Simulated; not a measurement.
# Nb2GaC: a trial structure relaxed

Where does Nb2GaC go from the start given, ZnCu2Ni type (P4/mmm, No. 123)?

Program: an electronic-structure code. Level of theory: DFT PBE, scalar-relativistic, plane waves, PAW. These are calculated values, not measurements.

### 1 The starting structure

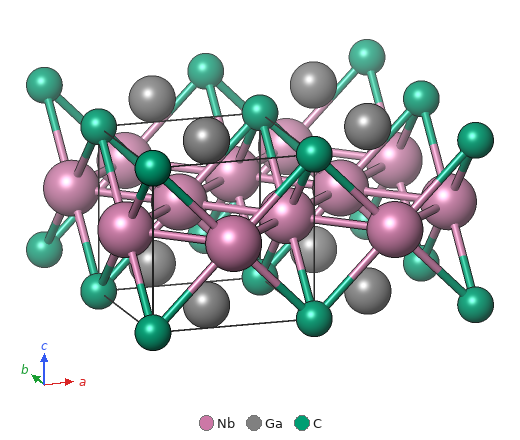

The starting structure, seen slightly off an axis (niobium pink, gallium grey, carbon teal). 2×2×1 cells are drawn. Atoms on the faces are drawn again on the opposite ones.

As a file:

```xyz
4
Lattice="3.8637 0.0000 0.0000 0.0000 3.8637 0.0000 0.0000 0.0000 3.8637" Properties=species:S:1:pos:R:3 pbc="T T T"
Nb    0.0000    1.9318    1.9318
Nb    1.9318    0.0000    1.9318
Ga    1.9318    1.9318    0.0000
C     0.0000    0.0000    0.0000
```

### 2 Quick check of gap, pressure and forces

input.yaml reads:

```yaml
crystal:
  lattice:
    - [3.8636948627, 0.0, 0.0]
    - [0.0, 3.8636948627, 0.0]
    - [0.0, 0.0, 3.8636948627]
  atoms:
    - { symbol: Nb, position: [0.0, 0.5, 0.5] }
    - { symbol: Nb, position: [0.5, 0.0, 0.5] }
    - { symbol: Ga, position: [0.5, 0.5, 0.0] }
    - { symbol: C, position: [0.0, 0.0, 0.0] }
basis:
  ecutwfc: 420
kpoints:
  mp_grid: { grid: [6, 6, 6] }
hamiltonian:
  xc: pbe
scf:
  occupations: { method: gaussian, width: 0.1 }
  lower_state_search: "off"
output:
  forces: true
  stress: true
  eigenvalues: true
```

On the command line:

```console
$ dft run input.yaml --threads 1 --pin off --max-ram 2560MiB --backend cpu --events-out ev --progress --plain --runs-dir out
```

What it wrote (excerpt; [...] marks lines left out):

```text
[...]
SCF converged after 7 iterations
Free energy (F): -13135.439033 eV
[...]
E sigma→0 (E₀):  -13135.430033 eV
Entropy (-TS):   -0.017998 eV (-4.500 meV/atom)
Fermi energy:    16.456017 eV
[...]
--- Forces (eV/Å), atoms counted from 1 ---
  atom   1  Nb     0.00000000    -0.00000000     0.00000000
  atom   2  Nb     0.00000000     0.00000000     0.00000000
  atom   3  Ga     0.00000000     0.00000000     0.00000000
  atom   4  C      0.00000000     0.00000000     0.00000000
[...]
--- Stress (GPa, compression-positive) ---
        1.935627       0.000000       0.000000
        0.000000       1.935627       0.000000
        0.000000       0.000000      -9.111322
  P = ⅓ Tr σ = -1.7467 GPa (-17.467 kbar)
--- Band table (eV; the first three rows and the last of 40) ---
  k-point 0: bands = ["-38.9919", "-38.6438", "-15.5037", "-15.5037", "-15.1554", "-14.8152", "-14.3300", "-14.3300", "1.3621", "1.3931", "1.3931", "1.4031", "1.4421", "4.3694", "9.2508", "12.8412", "13.1034", "13.9776", "13.9776", "14.4026", "15.1495", "15.1495", "16.0143", "16.0242", [...]
[...]
```

Wall time 2.7 s (1 thread of Arm Neoverse V2, shared host); peak memory 0.35 GiB.

The probe gives pressure -1.7 GPa, largest force 0.00 eV/Å, gap on this mesh none (metal). By this gap the next run takes a mesh of 12×12×12.

### 3 The relaxation

input.yaml: that of step 2 with these lines changed.

```diff
@@ -13,3 +13,3 @@
 kpoints:
-  mp_grid: { grid: [6, 6, 6] }
+  mp_grid: { grid: [12, 12, 12] }
 hamiltonian:
@@ -18,3 +18,2 @@
   occupations: { method: gaussian, width: 0.1 }
-  lower_state_search: "off"
 output:
@@ -23 +22,6 @@
   eigenvalues: true
+relax:
+  adjacent_minimum: "off"
+  f_tol: 0.01
+  max_steps: 80
+  cell: { stress_tol: 0.05 }
```

On the command line:

```console
$ dft run input.yaml --threads 1 --pin off --max-ram 2560MiB --backend cpu --events-out ev --progress --plain --runs-dir out
```

What it wrote:

```text
Warning: RAYON_NUM_THREADS=1 ignored (pool sized by the plan → 1); use --threads N
Engine: dft, aarch64-unknown-linux-gnu
Pseudopotentials: kind: paw
Pseudopotential: Nb, paw, valence charge 13, recommended cutoff 420 eV (normal), Nb.paw
Pseudopotential: Ga, paw, valence charge 13, recommended cutoff 420 eV (normal), Ga.paw
Pseudopotential: C, paw, valence charge 4, recommended cutoff 420 eV (normal), C.paw
Functional definition: PBE
  parameter kappa = 0.804
  parameter beta = 0.06672455060314922
  exchange = pbe_x(kappa = kappa, mu = beta*pi^2/3)
  correlation = pbe_c(beta = beta)
Crystal: 4 atoms, lattice volume = 57.678 Å³
Basis set: ecut = 420 eV, 1141 PW (Γ), exchange–correlation on 54×54×54 points (8 copies of the dense FFT grid, shifted against one another)
Bands: 26, of which v1, the nominal top of the filled ones, is band 22 counted from 1 (21 counted from 0)
Symmetry: 16 space group operations
Space group: P4/mmm (ITA 123), of the structure as read, at distance tolerance 3.9e-5 Å
k-points: 196 of 1728
Non-local potential: Nb, projectors of the file, l = 0: 3, l = 1: 2, l = 2: 2, l = 3: 1
Non-local potential: Ga, projectors of the file, l = 0: 2, l = 1: 2, l = 2: 3, l = 3: 1
Non-local potential: C, projectors of the file, l = 0: 2, l = 1: 2, l = 2: 1
PAW form: soft (Blöchl's): semilocal exchange-correlation on the pseudo side does not see the compensation charge
PAW one-centre angular grid: Nb, 590 points (default); XC on 64 Gauss nodes
PAW one-centre angular grid: Ga, 590 points (default); XC on 64 Gauss nodes
PAW one-centre angular grid: C, 110 points (default); XC on 64 Gauss nodes
Initial density: superposition of atomic densities (neutral atoms: chi_scale 0, normalization atom), corrected by the library's trained network
Initial wavefunctions: pseudopotential atomic-orbital guess
Functional: x = pbe(κ = 0.804, μ = 0.2195149727645171), c = pbe(β = 0.06672455060314922)
SCF iter   1: F=—  HF=-13135.460714 eV  |F-HF|=—  |Δ(HF+E_count)|=         —  Δρ=4.00e-3  dr2=3.83e-3  ethr=1.77e-3  ⟨swp⟩=5.1  Hψ=21430  notcnv=0
preconditioner: auto → Kerker (q_TF=auto, 2.598 Å⁻¹)  [metal: Δε(μ)=0.003 eV  Ē_g=9.563 eV  σ=0.100 eV  W_gap=0.01  n_scr=18 (ndim 8)  ℏωp=25.4 eV  f_vac=0.000  D(μ)=3.01/eV (n_scr^D=26)]
SCF iter   2: F=—  HF=-13135.460715 eV  |F-HF|=—  |Δ(HF+E_count)|=   1.23e-6  Δρ=2.32e-3  dr2=1.30e-3  ethr=8.90e-6  ⟨swp⟩=1.1  Hψ=6727  notcnv=0
SCF iter   3: F=—  HF=-13135.460879 eV  |F-HF|=—  |Δ(HF+E_count)|=   1.65e-4  Δρ=2.62e-4  dr2=2.17e-5  ethr=3.03e-6  ⟨swp⟩=2.6  Hψ=8347  notcnv=0
SCF iter   4: F=—  HF=-13135.460912 eV  |F-HF|=—  |Δ(HF+E_count)|=   3.28e-5  Δρ=1.43e-4  dr2=7.22e-6  ethr=5.04e-8  ⟨swp⟩=2.0  Hψ=7512  notcnv=0
SCF iter   5: F=—  HF=-13135.460906 eV  |F-HF|=—  |Δ(HF+E_count)|=   6.11e-6  Δρ=4.47e-5  dr2=6.22e-7  ethr=1.68e-8  ⟨swp⟩=2.0  Hψ=7496  notcnv=0
SCF iter   6: F=-13135.460906 eV  HF=-13135.460906 eV  |F-HF|=7.34e-9  |Δ(HF+E_count)|=   1.08e-7  Δρ=6.80e-6  dr2=2.57e-8  ethr=2.33e-10  ⟨swp⟩=4.7  Hψ=17569  notcnv=0
SCF 1 converged in 6 iterations: F = -13135.460906 eV  dr2 = 2.57e-8
relax step   1: F+E_penalty+E_count = -13135.46090625 eV  Δ(F+E_penalty+E_count) = +0.000e0 eV  max|allowed force component| = 1.805e-29 eV/Å  Δτ_max = 0.0000 Å  P = -1.719 GPa  Ω = 57.678 Å³  (6 SCF iters, dr2 threshold 1.00e-7 eV, accepted)
Crystal: 4 atoms, lattice volume = 56.677 Å³
Basis set: ecut = 420 eV, 1093 PW (Γ), exchange–correlation on 54×54×54 points (8 copies of the dense FFT grid, shifted against one another)
Initial density: handed on by an earlier stage of this run
Initial wavefunctions: those handed on with the density
iter 1 solved again at ethr=2.04e-4 eV; its pass at ethr=3.10e-3 eV (dr2=8.76e-2 eV) is discarded
SCF iter   1: F=—  HF=-13135.684096 eV  |F-HF|=—  |Δ(HF+E_count)|=         —  Δρ=8.96e-3  dr2=8.76e-2  ethr=2.04e-4  ⟨swp⟩=1.1  Hψ=33556  notcnv=0
preconditioner: auto → Kerker (q_TF=auto, 2.606 Å⁻¹)  [metal: Δε(μ)=0.004 eV  Ē_g=9.620 eV  σ=0.100 eV  W_gap=0.02  n_scr=18 (ndim 8)  ℏωp=25.6 eV  f_vac=0.000  D(μ)=2.58/eV (n_scr^D=26)]
SCF iter   2: F=—  HF=-13135.670583 eV  |F-HF|=—  |Δ(HF+E_count)|=   1.35e-2  Δρ=4.76e-3  dr2=2.60e-2  ethr=2.04e-4  ⟨swp⟩=1.6  Hψ=5484  notcnv=0
SCF iter   3: F=—  HF=-13135.664277 eV  |F-HF|=—  |Δ(HF+E_count)|=   6.31e-3  Δρ=1.02e-3  dr2=1.10e-3  ethr=6.04e-5  ⟨swp⟩=2.0  Hψ=6397  notcnv=0
SCF iter   4: F=—  HF=-13135.663957 eV  |F-HF|=—  |Δ(HF+E_count)|=   3.20e-4  Δρ=3.74e-4  dr2=6.36e-5  ethr=2.57e-6  ⟨swp⟩=2.0  Hψ=8890  notcnv=0
SCF iter   5: F=—  HF=-13135.663959 eV  |F-HF|=—  |Δ(HF+E_count)|=   2.31e-6  Δρ=1.71e-4  dr2=1.14e-5  ethr=1.48e-7  ⟨swp⟩=3.0  Hψ=9111  notcnv=0
SCF iter   6: F=—  HF=-13135.663952 eV  |F-HF|=—  |Δ(HF+E_count)|=   7.90e-6  Δρ=6.88e-5  dr2=2.02e-6  ethr=2.65e-8  ⟨swp⟩=2.0  Hψ=6877  notcnv=0
SCF iter   7: F=-13135.663951 eV  HF=-13135.663951 eV  |F-HF|=6.48e-8  |Δ(HF+E_count)|=   7.66e-7  Δρ=1.19e-5  dr2=6.38e-8  ethr=9.30e-10  ⟨swp⟩=7.1  Hψ=27591  notcnv=0
the search or the solves at the SCF's close seem to have found levels that the self-consistency loop had missed (the run counts 3). By its estimate they hold under 1e-12 electrons; where the run keeps them, the occupations were computed again with them
SCF 2 converged in 7 iterations: F = -13135.663951 eV  dr2 = 6.38e-8
relax step   2: F+E_penalty+E_count = -13135.66395074 eV  Δ(F+E_penalty+E_count) = -2.030e-1 eV  max|allowed force component| = 6.153e-29 eV/Å  Δτ_max = 0.0000 Å  P = -0.380 GPa  Ω = 56.677 Å³  energy of the carried Pulay correction = +7.835e-4 eV  (7 SCF iters, dr2 threshold 4.00e-7 eV, accepted)
Crystal: 4 atoms, lattice volume = 56.395 Å³
Basis set: ecut = 420 eV, 1075 PW (Γ), exchange–correlation on 54×54×54 points (8 copies of the dense FFT grid, shifted against one another)
iter 1 solved again at ethr=2.10e-4 eV; its pass at ethr=3.10e-3 eV (dr2=9.05e-2 eV) is discarded
SCF iter   1: F=—  HF=-13135.908443 eV  |F-HF|=—  |Δ(HF+E_count)|=         —  Δρ=9.42e-3  dr2=9.12e-2  ethr=2.10e-4  ⟨swp⟩=1.9  Hψ=37712  notcnv=0
preconditioner: auto → Kerker (q_TF=auto, 2.608 Å⁻¹)  [metal: Δε(μ)=0.002 eV  Ē_g=9.564 eV  σ=0.100 eV  W_gap=0.01  n_scr=18 (ndim 8)  ℏωp=25.7 eV  f_vac=0.000  D(μ)=2.95/eV (n_scr^D=26)]
SCF iter   2: F=—  HF=-13135.893692 eV  |F-HF|=—  |Δ(HF+E_count)|=   1.48e-2  Δρ=5.15e-3  dr2=2.87e-2  ethr=2.10e-4  ⟨swp⟩=1.8  Hψ=6125  notcnv=0
SCF iter   3: F=—  HF=-13135.887489 eV  |F-HF|=—  |Δ(HF+E_count)|=   6.20e-3  Δρ=1.31e-3  dr2=1.25e-3  ethr=6.67e-5  ⟨swp⟩=2.0  Hψ=7160  notcnv=0
SCF iter   4: F=—  HF=-13135.887495 eV  |F-HF|=—  |Δ(HF+E_count)|=   6.25e-6  Δρ=8.13e-4  dr2=4.57e-4  ethr=2.90e-6  ⟨swp⟩=2.5  Hψ=9488  notcnv=0
SCF iter   5: F=—  HF=-13135.887254 eV  |F-HF|=—  |Δ(HF+E_count)|=   2.42e-4  Δρ=3.25e-4  dr2=8.73e-5  ethr=1.06e-6  ⟨swp⟩=2.6  Hψ=8127  notcnv=0
SCF iter   6: F=—  HF=-13135.887265 eV  |F-HF|=—  |Δ(HF+E_count)|=   1.11e-5  Δρ=1.58e-4  dr2=2.13e-5  ethr=2.03e-7  ⟨swp⟩=2.0  Hψ=7157  notcnv=0
SCF iter   7: F=—  HF=-13135.887261 eV  |F-HF|=—  |Δ(HF+E_count)|=   3.40e-6  Δρ=4.08e-5  dr2=1.44e-6  ethr=4.96e-8  ⟨swp⟩=2.1  Hψ=7364  notcnv=0
SCF iter   8: F=-13135.887261 eV  HF=-13135.887261 eV  |F-HF|=2.63e-8  |Δ(HF+E_count)|=   2.62e-7  Δρ=6.73e-6  dr2=3.30e-8  ethr=9.30e-10  ⟨swp⟩=7.1  Hψ=28020  notcnv=0
SCF 3 converged in 8 iterations: F = -13135.887261 eV  dr2 = 3.30e-8
relax step   3: F+E_penalty+E_count = -13135.88726089 eV  Δ(F+E_penalty+E_count) = -2.233e-1 eV  max|allowed force component| = 8.875e-30 eV/Å  Δτ_max = 0.0000 Å  P = -0.673 GPa  Ω = 56.395 Å³  energy of the carried Pulay correction = +1.009e-3 eV  (8 SCF iters, dr2 threshold 4.00e-7 eV, accepted)
[... 14 lines left out ...]
relax step   4: F+E_penalty+E_count = -13135.99060576 eV  Δ(F+E_penalty+E_count) = -1.033e-1 eV  max|allowed force component| = 1.314e-28 eV/Å  Δτ_max = 0.0000 Å  P = +3.164 GPa  Ω = 55.048 Å³  energy of the carried Pulay correction = +2.089e-3 eV  (8 SCF iters, dr2 threshold 4.00e-7 eV, accepted)
[... 13 lines left out ...]
relax step   5: F+E_penalty+E_count = -13136.00891982 eV  Δ(F+E_penalty+E_count) = -1.831e-2 eV  max|allowed force component| = 2.761e-30 eV/Å  Δτ_max = 0.0000 Å  P = -1.203 GPa  Ω = 56.263 Å³  energy of the carried Pulay correction = +1.119e-3 eV  (7 SCF iters, dr2 threshold 4.00e-7 eV, accepted)
[... 11 lines left out ...]
relax step   6: F+E_penalty+E_count = -13136.01232086 eV  Δ(F+E_penalty+E_count) = -3.401e-3 eV  max|allowed force component| = 1.369e-28 eV/Å  Δτ_max = 0.0000 Å  P = -0.059 GPa  Ω = 55.923 Å³  energy of the carried Pulay correction = +1.389e-3 eV  (6 SCF iters, dr2 threshold 4.00e-7 eV, accepted)
[... 11 lines left out ...]
relax step   7: F+E_penalty+E_count = -13136.01237006 eV  Δ(F+E_penalty+E_count) = -4.920e-5 eV  max|allowed force component| = 1.893e-29 eV/Å  Δτ_max = 0.0000 Å  P = -0.003 GPa  Ω = 55.910 Å³  energy of the carried Pulay correction = +1.400e-3 eV  (6 SCF iters, dr2 threshold 3.57e-8 eV, accepted)
[... 12 lines left out ...]
relax step   8: F+E_penalty+E_count = -13136.01746026 eV  Δ(F+E_penalty+E_count) = -5.090e-3 eV  max|allowed force component| = 1.874e-29 eV/Å  Δτ_max = 0.0000 Å  P = +0.090 GPa  Ω = 55.910 Å³  stress off target by 1.83e-1 GPa  SCF on the basis re-selected at this cell (its energy is not comparable with the rows above)  (7 SCF iters)
[... 13 lines left out ...]
relax step   9: F+E_penalty+E_count = -13136.01754028 eV  Δ(F+E_penalty+E_count) = -8.003e-5 eV  max|allowed force component| = 5.128e-30 eV/Å  Δτ_max = 0.0000 Å  P = +0.003 GPa  Ω = 55.933 Å³  energy of the carried Pulay correction = -1.177e-5 eV  (6 SCF iters, dr2 threshold 8.33e-8 eV, accepted)
iter 1 solved again at ethr=8.08e-9 eV; its pass at ethr=3.10e-3 eV (dr2=3.47e-6 eV) is discarded
SCF iter   1: F=—  HF=-13136.017552 eV  |F-HF|=—  |Δ(HF+E_count)|=         —  Δρ=7.15e-5  dr2=6.01e-8  ethr=8.08e-9  ⟨swp⟩=3.7  Hψ=35630  notcnv=0
preconditioner: auto → Kerker (q_TF=auto, 2.611 Å⁻¹)  [metal: Δε(μ)=0.005 eV  Ē_g=9.470 eV  σ=0.100 eV  W_gap=0.03  n_scr=18 (ndim 8)  ℏωp=25.8 eV  f_vac=0.000  D(μ)=2.95/eV (n_scr^D=30)]
SCF iter   2: F=—  HF=-13136.017549 eV  |F-HF|=—  |Δ(HF+E_count)|=   2.81e-6  Δρ=3.63e-5  dr2=1.56e-8  ethr=1.40e-10  ⟨swp⟩=1.6  Hψ=5671  notcnv=0
SCF iter   3: F=—  HF=-13136.017551 eV  |F-HF|=—  |Δ(HF+E_count)|=   1.80e-6  Δρ=3.87e-7  dr2=5.73e-11  ethr=3.63e-11  ⟨swp⟩=1.0  Hψ=5096  notcnv=0
iter 4 did not close the SCF: its close was put off for the readings that it lacked (scf_convergence_deferred on its scf_iter line)
SCF iter   4: F=-13136.017551 eV  HF=-13136.017551 eV  |F-HF|=3.64e-12  |Δ(HF+E_count)|=  2.36e-11  Δρ=2.13e-7  dr2=1.36e-11  ethr=1.00e-12  ⟨swp⟩=2.0  Hψ=6122  notcnv=0
iter 5 did not close the SCF: its close was put off for the readings that it lacked (scf_convergence_deferred on its scf_iter line)
SCF iter   5: F=-13136.017551 eV  HF=-13136.017551 eV  |F-HF|=0.00e0  |Δ(HF+E_count)|=  7.28e-12  Δρ=8.27e-8  dr2=2.69e-12  ethr=1.00e-12  ⟨swp⟩=1.0  Hψ=5096  notcnv=0
iter 6 did not close the SCF: its close was put off for the readings that it lacked (scf_convergence_deferred on its scf_iter line)
SCF iter   6: F=-13136.017551 eV  HF=-13136.017551 eV  |F-HF|=3.64e-12  |Δ(HF+E_count)|=    0.00e0  Δρ=2.23e-8  dr2=2.14e-13  ethr=1.00e-12  ⟨swp⟩=1.0  Hψ=5096  notcnv=0
iter 7 did not close the SCF: its close was put off for the readings that it lacked (scf_convergence_deferred on its scf_iter line)
SCF iter   7: F=-13136.017551 eV  HF=-13136.017551 eV  |F-HF|=0.00e0  |Δ(HF+E_count)|=    0.00e0  Δρ=7.08e-9  dr2=1.55e-14  ethr=1.00e-12  ⟨swp⟩=1.0  Hψ=5096  notcnv=0
SCF iter   8: F=-13136.017551 eV  HF=-13136.017551 eV  |F-HF|=1.82e-12  |Δ(HF+E_count)|=  1.82e-12  Δρ=1.77e-9  dr2=1.46e-15  ethr=1.00e-12  ⟨swp⟩=1.4  Hψ=11255  notcnv=0
SCF 10 converged in 8 iterations: F = -13136.017551 eV  dr2 = 1.46e-15
relax step  10: F+E_penalty+E_count = -13136.01755127 eV  Δ(F+E_penalty+E_count) = -1.099e-5 eV  max|allowed force component| = 5.423e-30 eV/Å  Δτ_max = 0.0000 Å  P = +0.003 GPa  Ω = 55.933 Å³  stress off target by 4.50e-3 GPa  SCF on the basis re-selected at this cell (its energy is not comparable with the rows above)  (8 SCF iters)
basis re-selected at this cell: Δ(F+E_penalty+E_count) = -1.099e-5 eV, ΔP = +0.000 GPa vs the last step (what re-selecting the basis moved, of the pressure what is left beyond the Pulay correction that the steps carried, after the strain that the cell walked since its last selection, with what the two solves' SCF thresholds leave and, on support functions, any second-order correction that the steps lacked; it is no measure of the basis error at this ecutwfc). This SCF's stress stands 4.50e-3 GPa from its target on what of the cell is left free (relax.cell.stress_tol is 5.00e-2 GPa) and its largest allowed force component is 5.42e-30 eV/Å (relax.f_tol is 1.00e-2 eV/Å): within both
SCF converged after 8 iterations
Free energy (F): -13136.017551 eV
Harris-Foulkes:  -13136.017551 eV  (|F-HF|=1.82e-12)
Internal energy: -13136.002807 eV  (E = F + TS)
E sigma→0 (E₀):  -13136.010179 eV
Entropy (-TS):   -0.014744 eV (-3.686 meV/atom)
Fermi energy:    16.518838 eV
--- Per-component energies (eV) ---
  E_band       = -92.911430
  E_kinetic    = 989.030579
  E_local      = -3149.762703  (includes V_loc(G=0)·N_el)
  E_nonlocal   = 687.183814
  E_hartree    = 1273.443002
  E_xc         = -469.283519
  E_vxc        = -544.818362  (∫ρ·V_xc dr)
  E_paw        = -8228.060056  (= ΣΔE_a)
  E_vpaw       = -621.430646  (= ΣTr[D̂ρ^β])
  E_aug_tail   = -0.000113  (compensation charges beyond the density's cutoff)
  E_ewald      = -4238.553810
  E_smearing   = -0.014744  (= −TS)
  E_closure    = -0.000000  (closes the sum)
  Σ components = -13136.017551   (vs F -13136.017551, Δ=0.00e0)
--- Forces (eV/Å), atoms counted from 1 ---
  atom   1  Nb     0.00000000     0.00000000     0.00000000
  atom   2  Nb     0.00000000     0.00000000     0.00000000
  atom   3  Ga     0.00000000    -0.00000000     0.00000000
  atom   4  C      0.00000000     0.00000000     0.00000000
  max |Σ_I F_I| component: 4.34e-30 eV/Å
--- Stress (GPa, compression-positive) ---
        0.004502       0.000000       0.000000
        0.000000       0.004502       0.000000
        0.000000       0.000000      -0.000291
  P = ⅓ Tr σ = 0.0029 GPa (0.029 kbar)
--- Band table (eV; the first three rows and the last of 196) ---
  k-point 0: bands = ["-38.4362", "-38.2779", "-14.8005", "-14.8005", "-14.4113", "-14.2506", "-14.1432", "-14.1432", "1.7706", "1.7843", "1.8203", "1.8203", "1.8667", "4.9591", "8.5722", "13.9470", "13.9727", "14.1809", "14.1809", "15.3030", "16.6329", "16.8387", "16.8387", "18.8188", "19.1603", "19.1603"]
  k-point 1: bands = ["-38.4344", "-38.2763", "-14.7978", "-14.7978", "-14.4359", "-14.2708", "-14.1415", "-14.1415", "1.7843", "1.7892", "1.8232", "1.8232", "1.8682", "5.0592", "8.6581", "13.8336", "13.8336", "13.8602", "13.9726", "15.5046", "16.3132", "17.1778", "17.1778", "18.6671", "18.6671", "18.8921"]
  k-point 2: bands = ["-38.4295", "-38.2720", "-14.7904", "-14.7904", "-14.5027", "-14.3256", "-14.1369", "-14.1369", "1.8024", "1.8218", "1.8314", "1.8314", "1.8723", "5.3473", "8.9149", "13.1563", "13.1563", "13.4192", "14.0439", "15.7696", "16.0985", "17.3147", "17.3147", "18.6631", "18.6954", "18.6954"]
  k-point 195: bands = ["-38.3306", "-38.3306", "-14.8880", "-14.8411", "-14.6435", "-14.6435", "-14.0463", "-14.0445", "1.7726", "1.7726", "1.7961", "1.8299", "1.9908", "6.5906", "9.0303", "13.6634", "13.6634", "13.9263", "14.6280", "14.6280", "15.1184", "17.6422", "17.6422", "18.0197", "18.2627", "18.9501"]
--- Relaxed structure (8 steps of the walk, 8 accepted, 2 SCFs on fresh bases) ---
  F+E_penalty+E_count = -13136.01755127 eV   max|allowed force component| = 5.423e-30 eV/Å   (the final SCF, on the basis selected at the relaxed cell)
  cell:  # Å, volume = 55.9328 Å³
    - [4.156258586076231, 2.6963019221421302e-33, 0.0]
    - [2.311115933264683e-33, 4.156258586076231, 0.0]
    - [0.0, 0.0, 3.2378840373870976]
  atoms:
    - { symbol: Nb, position: [1.1645242230907768e-33, 0.5, 0.5] }
    - { symbol: Nb, position: [0.5, 9.367580087969406e-35, 0.5] }
    - { symbol: Ga, position: [0.5, 0.5, 0.0] }
    - { symbol: C, position: [1.54818352075829e-34, 1.9002892247306575e-35, 0.0] }
```

Run time: 2.7 min. Hardware: 1 thread of Arm Neoverse V2, shared host; peak memory 0.51 GiB.

Relaxation path:

```csv
step,E - E(step 1) (eV/cell),largest force component (eV/Å),pressure (GPa),volume (Å³)
1,0.0000,0.0000,-1.72,57.68
2,-0.2030,0.0000,-0.38,56.68
3,-0.4264,0.0000,-0.67,56.40
4,-0.5297,0.0000,3.16,55.05
5,-0.5480,0.0000,-1.20,56.26
6,-0.5514,0.0000,-0.06,55.92
7,-0.5515,0.0000,0.00,55.91
8,-0.5566,0.0000,0.09,55.91
9,-0.5566,0.0000,0.00,55.93
10,-0.5566,0.0000,0.00,55.93
```

Step 1 is the start. Steps 8, 10 each repeat the geometry before them on a plane-wave basis chosen anew, so the energy can jump there without any move.

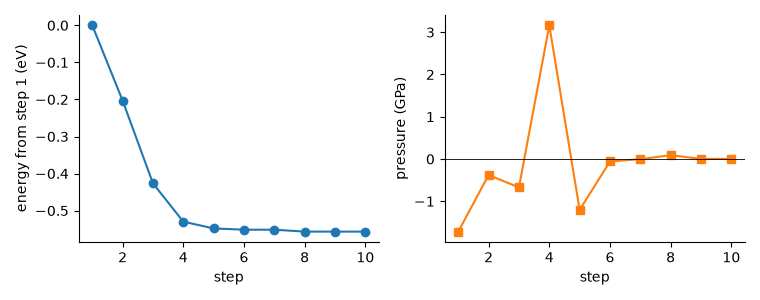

Energy and pressure along the relaxation.

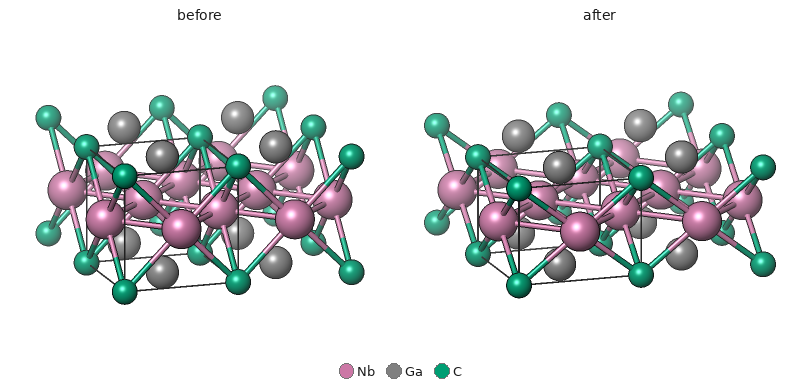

The structure before (left) and after (right) the relaxation, drawn at the same scale.

|  | before | after | change |
| --- | --- | --- | --- |
| a (Å) | 3.864 | 4.156 | +7.6 % |
| b (Å) | 3.864 | 4.156 | +7.6 % |
| c (Å) | 3.864 | 3.238 | -16.2 % |
| volume (Å³/atom) | 14.42 | 13.98 | -3.0 % |
| shortest distance (Å) | 2.732 | 2.634 | -3.6 % |
| space group (0.01 Å) | P4/mmm | P4/mmm | same |

The run keeps the 16 symmetry operations of the start, so it could not have lowered the symmetry.

[end of part 1 of 2]
